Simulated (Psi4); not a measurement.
# TPSS/def2-SVP (core potential, sweep point 6) run of CH3I (SMILES CI)

Aim: the vertical ionisation energy of CH3I at TPSS/def2-SVP (core potential, sweep point 6), from 2 runs. 

The calculation is run with Psi4 1.11.

4 further runs of the same task are left out: 4 set aside as unsound or not needed.

### Step 1. The system as given

CH3I has 5 atoms, charge 0, and is taken as a singlet. As SMILES, `CI`. Geometry: relaxed at PBE0-D4/def2-TZVP.

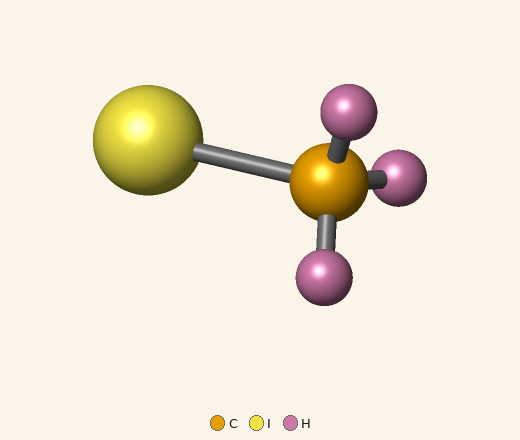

Viewed from a chosen angle; carbon amber, iodine yellow, hydrogen pink.

### Step 2. A single-point energy at TPSS/def2-SVP (core potential, sweep point 6)

Input file job.dat:

```
memory 1600 mb

molecule system {
  0 1
  C     -0.044100    -0.162730     0.153180
  I      0.368060     1.358130    -1.278460
  H      0.760650    -0.889590     0.103440
  H     -0.088230     0.307420     1.130650
  H     -0.996380    -0.613220    -0.108810
  units angstrom
  symmetry c1
}

set basis def2-SVP
set reference rks
set puream true
set scf_type pk
set dft_radial_points 99
set dft_spherical_points 590

E, wfn = energy('tpss', return_wfn=True)
```

Started as:

```sh
$ psi4 -i job.dat -o job.out -n 1
```

job.out:

```text
[...]
    !!!  WARNING: ECP capability is in beta. Please check occupations closely.  !!!
[...]
  Running in c1 symmetry.
[...]
  Nuclear repulsion =   61.822912910671484
[...]
  Multiplicity = 1
[...]
  Nalpha       = 17
  Nbeta        = 17
[...]
    Number of basis functions: 55
[...]
   @RKS iter   1:  -337.21664499103201   -2.69766e+00   1.22935e-02 DIIS/ADIIS
[...]
   @RKS iter   8:  -337.47629217453846   -4.46954e-09   2.76548e-07 DIIS
[...]
    Orbital Energies [Eh]
    ---------------------
    Doubly Occupied:
       1A    -10.048612     2A     -6.637403     3A     -4.698606
       4A     -4.682032     5A     -4.682032     6A     -1.813154
       7A     -1.808323     8A     -1.808323     9A     -1.794639
      10A     -1.794639    11A     -0.699627    12A     -0.590998
      13A     -0.402623    14A     -0.402620    15A     -0.330950
      16A     -0.225601    17A     -0.225601
[...]
  @RKS Final Energy:  -337.47629217453846
   => Energetics <=
    Nuclear Repulsion Energy =             61.8229129106714836
    One-Electron Energy =                -693.7967308855630790
    Two-Electron Energy =                 323.1463342373598948
    DFT Exchange-Correlation Energy =     -28.6488084370067213
    Empirical Dispersion Energy =           0.0000000000000000
    VV10 Nonlocal Energy =                  0.0000000000000000
    Total Energy =                       -337.4762921745384574
[...]
 Multipole Moments:
 ------------------------------------------------------------------------------------
     Multipole            Electronic (a.u.)      Nuclear  (a.u.)        Total (a.u.)
 ------------------------------------------------------------------------------------
 L = 1.  Multiply by 2.5417464519 to convert [e a0] to [Debye]
 Dipole X            :          4.3579235           -4.4814188           -0.1234953
 Dipole Y            :         16.0806043          -16.5362928           -0.4556885
 Dipole Z            :        -15.1372880           15.5662439            0.4289559
 Magnitude           :                                                    0.6378921
[...]
```

Wall time 15 s (1 thread of Intel Xeon at 2.70GHz, shared host); peak memory 1.2 GiB.

### Step 3. The doublet cation

Input file ch3i.in:

```
memory 1600 MB

molecule {
  1 2
  C     -0.044100    -0.162730     0.153180
  I      0.368060     1.358130    -1.278460
  H      0.760650    -0.889590     0.103440
  H     -0.088230     0.307420     1.130650
  H     -0.996380    -0.613220    -0.108810
  symmetry c1
}

set basis def2-SVP
set reference uks
set puream true
set scf_type pk
set dft_radial_points 99
set dft_spherical_points 590
set maxiter 100

e = energy("tpss")
```

Started as:

```sh
$ psi4 -n 1 ch3i.in ch3i.out
```

ch3i.out:

```text
[...]
    !!!  WARNING: ECP capability is in beta. Please check occupations closely.  !!!
[...]
  Running in c1 symmetry.
[...]
  Nuclear repulsion =   61.822912910671484
[...]
  Multiplicity = 2
[...]
  Nalpha       = 17
  Nbeta        = 16
[...]
    Number of basis functions: 55
[...]
   @UKS iter   1:  -336.94583503885355   -2.42685e+00   1.04734e-02 DIIS/ADIIS
[...]
   @UKS iter  10:  -337.11999809145846   -3.29891e-09   2.45582e-07 DIIS
[...]
   @S^2 Observed:                7.520625195E-01
[...]
    Orbital Energies [Eh]
    ---------------------
    Alpha Occupied:
       1A    -10.280855     2A     -6.956279     3A     -5.016890
       4A     -5.009377     5A     -4.992973     6A     -2.134905
       7A     -2.134138     8A     -2.120683     9A     -2.114634
      10A     -2.111770    11A     -0.975143    12A     -0.854750
      13A     -0.637254    14A     -0.625949    15A     -0.593483
      16A     -0.539690    17A     -0.501087
    Alpha Virtual:
      18A     -0.302114    19A     -0.125009    20A     -0.089665
      21A     -0.084370    22A      0.019459    23A      0.042074
      24A      0.064921    25A      0.095200    26A      0.096754
[...]
  @UKS Final Energy:  -337.11999809145846
   => Energetics <=
    Nuclear Repulsion Energy =             61.8229129106714836
    One-Electron Energy =                -684.0090811876619910
    Two-Electron Energy =                 313.4248473017321430
    DFT Exchange-Correlation Energy =     -28.3586771162000630
    Empirical Dispersion Energy =           0.0000000000000000
    VV10 Nonlocal Energy =                  0.0000000000000000
    Total Energy =                       -337.1199980914584557
[...]
 Multipole Moments:
 ------------------------------------------------------------------------------------
     Multipole            Electronic (a.u.)      Nuclear  (a.u.)        Total (a.u.)
 ------------------------------------------------------------------------------------
 L = 1.  Multiply by 2.5417464519 to convert [e a0] to [Debye]
 Dipole X            :          4.2798749           -4.4814188           -0.2015439
 Dipole Y            :         15.7708808          -16.5362928           -0.7654120
 Dipole Z            :        -14.8705741           15.5662439            0.6956698
 Magnitude           :                                                    1.0537704
[...]
```

It took 27 s on 1 thread of Intel Xeon at 2.70GHz, shared host; peak memory 1.2 GiB.

### Step 4. What came out

At TPSS/def2-SVP (core potential, sweep point 6):

| quantity | value |
| --- | --- |
| singlet CH3I: total energy | -337.47629 Eh |
| singlet CH3I: dipole moment | 1.62 D |
| singlet CH3I: HOMO energy | -6.14 eV |
| singlet CH3I: LUMO energy | -1.36 eV |
| singlet CH3I: HOMO–LUMO gap | 4.77 eV |
| doublet cation: total energy | -337.12000 Eh |
| doublet cation: HOMO energy (highest over α and β) | -13.31 eV |
| doublet cation: LUMO energy (lowest over α and β) | -13.18 eV |
| doublet cation: ⟨S²⟩ | 0.752 |
| vertical ionisation energy (to the doublet cation) | 9.695 eV |

The vertical ionisation energy comes to 9.70 eV (224 kcal/mol). −ε(HOMO) before ionisation, 6.14 eV, is 3.56 eV below this ionisation energy.
